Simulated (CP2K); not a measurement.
# CH7BSi (SMILES CB[SiH3]) at PM6

What is the energy change on altering one bond length of CH7BSi at PM6? 

Program for the calculation: CP2K 2026.2.

4 further runs of the same task are left out: 4 set aside as unsound or not needed.

### 1 The structure to begin with

CH7BSi: 10 atoms, total charge 0, spin state singlet. As SMILES, `CB[SiH3]`. Geometry: relaxed at PBE0-D4/def2-TZVP.

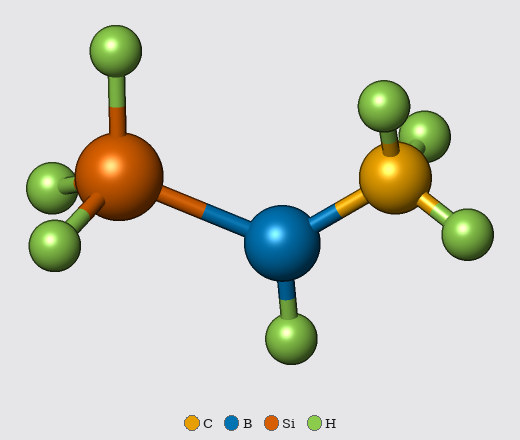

The structure, seen from a chosen angle (carbon amber, boron blue, silicon orange, hydrogen green).

### 2 The energy at PM6

File gas.inp:

```
&GLOBAL
  PROJECT_NAME gas
  RUN_TYPE ENERGY
  PRINT_LEVEL MEDIUM
&END GLOBAL

&FORCE_EVAL
  METHOD QS
  &DFT
    ! Quickstep
    &QS
      METHOD PM6
      EPS_DEFAULT 1.0E-10
      &SE
        &COULOMB
          CUTOFF [angstrom] 50
          RC_RANGE [angstrom] 0
        &END COULOMB
        &EXCHANGE
          CUTOFF [angstrom] 50
          RC_RANGE [angstrom] 0
        &END EXCHANGE
      &END SE
    &END QS
    &POISSON
      PERIODIC NONE
      POISSON_SOLVER ANALYTIC
    &END POISSON
    ! self-consistent field
    &SCF
      SCF_GUESS ATOMIC
      EPS_SCF 1.0E-06
      MAX_SCF 150
      ADDED_MOS 4
      &DIAGONALIZATION
        ALGORITHM STANDARD
      &END DIAGONALIZATION
      &MIXING
        METHOD DIRECT_P_MIXING
        ALPHA 0.4
      &END MIXING
    &END SCF
    ! extra output
    &PRINT
      &MOMENTS
        PERIODIC F
        REFERENCE COM
        MAX_MOMENT 1
      &END MOMENTS
      &MO ON
        ENERGIES T
        OCCUPATION_NUMBERS T
        NDIGITS 6
        &EACH
          QS_SCF 0
        &END EACH
        ADD_LAST NUMERIC
      &END MO
      &HIRSHFELD OFF
      &END HIRSHFELD
    &END PRINT
  &END DFT
  &SUBSYS
    &CELL
      ABC 20.4 20.1 20
      PERIODIC NONE
    &END CELL
    &COORD
      UNIT bohr
      C     -2.0558331     1.8424830    -1.0901830
      B      0.2116493     0.0005669    -1.3037221
      Si     1.9163713    -1.6688171     1.6720297
      H     -3.7008396     0.5810908    -1.3534219
      H     -2.1881139     3.2355891    -2.6078221
      H     -2.3217175     2.7478508     0.7434183
      H      0.9766105    -0.5446191    -3.3707045
      H      2.1811219    -4.4486043     1.2954073
      H      0.6139720    -1.2362588     4.1322641
      H      4.5234374    -0.6062241     1.8884033
    &END COORD
    &TOPOLOGY
      &CENTER_COORDINATES
      &END CENTER_COORDINATES
    &END TOPOLOGY
  &END SUBSYS
&END FORCE_EVAL
```

Command:

```bash
$ OMP_NUM_THREADS=1 cp2k.psmp -i gas.inp > gas.out 2>&1
```

Output:

```text
CP2K| version string:                                       CP2K version 2026.2
[...]
 GLOBAL| Method name                                                        CP2K
[...]
 GLOBAL| Run type                                                         ENERGY
[...]
                             - Atoms:                                         10
[...]
                             - Spherical basis functions:                     24
[...]
 Number of electrons:                                                         18
[...]
     1 P_Mix/Diag. 0.40E+00    0.0     0.83003407        -7.8077524507 -7.81E+00
[...]
    17 DIIS/Diag.  0.43E-06    0.0     0.00000069       -12.6317073965 -7.12E-11
  *** SCF run converged in    17 steps ***
  Core-core repulsion energy [eV]:                            752.95147479710442
  Core Hamiltonian energy [eV]:                              -508.91532646179161
  Two-electron integral energy [eV]:                        -1175.52477412885423
  Electronic energy [eV]:                                   -1096.67771352621867
  Total energy [eV]:                                         -343.72623872911424
  Atomic reference energy [eV]:                               345.70596671201207
  Heat of formation [kcal/mol]:                                45.65361546089136
[...]
 SE_DIPOLE| Moment [Debye]          0.94011504      -0.22963201       0.36148972
 SE_DIPOLE| Derivative [a.u.]       0.00000000       0.00000000       0.00000000
 ENERGY| Total FORCE_EVAL ( QS ) energy [hartree]            -12.631707396472489
[...]
```

It took 0.22 s on 1 thread of Arm Neoverse V2, shared host.

### 3 The distorted shape at the same level

File mol.inp:

```
&GLOBAL
  PROJECT_NAME mol
  RUN_TYPE ENERGY
  PRINT_LEVEL MEDIUM
&END

&FORCE_EVAL
  METHOD Quickstep
  &DFT
    &QS
      METHOD PM6
      EPS_DEFAULT 1.0E-10
      &SE
        &COULOMB
          CUTOFF [angstrom] 50
          RC_RANGE [angstrom] 0
        &END
        &EXCHANGE
          CUTOFF [angstrom] 50
          RC_RANGE [angstrom] 0
        &END
      &END
    &END
    &POISSON
      PERIODIC NONE
      POISSON_SOLVER ANALYTIC
    &END
    ! SCF settings
    &SCF
      SCF_GUESS ATOMIC
      EPS_SCF 1.0E-06
      MAX_SCF 150
      ADDED_MOS 4
      &DIAGONALIZATION
        ALGORITHM STANDARD
      &END
      &MIXING
        METHOD DIRECT_P_MIXING
        ALPHA 0.4
      &END
    &END
    ! extra output
    &PRINT
      &MOMENTS
        PERIODIC F
        REFERENCE COM
        MAX_MOMENT 1
      &END
      &MO ON
        ENERGIES T
        OCCUPATION_NUMBERS T
        NDIGITS 6
        &EACH
          QS_SCF 0
        &END
        ADD_LAST NUMERIC
      &END
      &HIRSHFELD OFF
      &END
    &END
  &END
  &SUBSYS
    &CELL
      ABC 20.4 20.1 20.8
      PERIODIC NONE
    &END
    &COORD
      UNIT bohr
      C     -2.6677906     2.2786242     0.5633708
      B     -0.4003082     0.4367081     0.3498318
      Si     1.3044137    -1.2326759     3.3255835
      H     -4.3127972     1.0172320     0.3001320
      H     -2.8000714     3.6717303    -0.9542682
      H     -2.9336751     3.1839920     2.3969721
      H      0.9766105    -0.5446191    -3.3707045
      H      1.5691643    -4.0124630     2.9489611
      H      0.0020144    -0.8001176     5.7858179
      H      3.9114799    -0.1700829     3.5419571
    &END
    &TOPOLOGY
      &CENTER_COORDINATES
      &END
    &END
  &END
&END
```

Command:

```bash
$ OMP_NUM_THREADS=1 cp2k.psmp mol.inp > mol.out
```

Output:

```text
CP2K| version string:                                       CP2K version 2026.2
[...]
 GLOBAL| Method name                                                        CP2K
[...]
 GLOBAL| Run type                                                         ENERGY
[...]
                             - Atoms:                                         10
[...]
                             - Spherical basis functions:                     24
[...]
 Number of electrons:                                                         18
[...]
     1 P_Mix/Diag. 0.40E+00    0.0     0.84319987        -7.9077395067 -7.91E+00
[...]
    17 DIIS/Diag.  0.16E-06    0.0     0.00000046       -12.4768534731 -3.85E-12
  *** SCF run converged in    17 steps ***
  Core-core repulsion energy [eV]:                            730.98308770504980
  Core Hamiltonian energy [eV]:                              -504.32178249383509
  Two-electron integral energy [eV]:                        -1132.34750877958754
  Electronic energy [eV]:                                   -1070.49553688362903
  Total energy [eV]:                                         -339.51244917857906
  Atomic reference energy [eV]:                               345.70596671201207
  Heat of formation [kcal/mol]:                               142.82591864350749
[...]
 SE_DIPOLE| Moment [Debye]          1.02922836      -0.32169113       0.23768472
 SE_DIPOLE| Derivative [a.u.]       0.00000000       0.00000000       0.00000000
 ENERGY| Total FORCE_EVAL ( QS ) energy [hartree]            -12.476853473101741
[...]
```

Run time: 0.22 s. Hardware: 1 thread of Arm Neoverse V2, shared host.

### 4 Outcome

At PM6:

```
                                                         quantity           value
                                        first shape: total energy    -12.63171 Eh
                                       first shape: dipole moment          1.03 D
                                         first shape: HOMO energy        -9.04 eV
                                         first shape: LUMO energy        -0.59 eV
                                       first shape: HOMO–LUMO gap         8.45 eV
                                   first shape: heat of formation   45.7 kcal/mol
                                    distorted shape: total energy    -12.47685 Eh
                                   distorted shape: dipole moment          1.10 D
                                     distorted shape: HOMO energy        -7.66 eV
                                     distorted shape: LUMO energy        -0.45 eV
                                   distorted shape: HOMO–LUMO gap         7.21 eV
                               distorted shape: heat of formation  142.8 kcal/mol
energy change with the B2–H7 bond stretched from 1.201 to 2.163 Å        4.214 eV
```

In words: One bond (distorted shape) is far stretched, which a spin-restricted single reference describes badly. With the B2–H7 bond stretched from 1.201 to 2.163 Å the energy rises by 4.21 eV (407 kJ/mol). The first shape isn't relaxed at this level, so the change isn't measured from a minimum. A restricted reference can't describe the breaking bond well at this length.
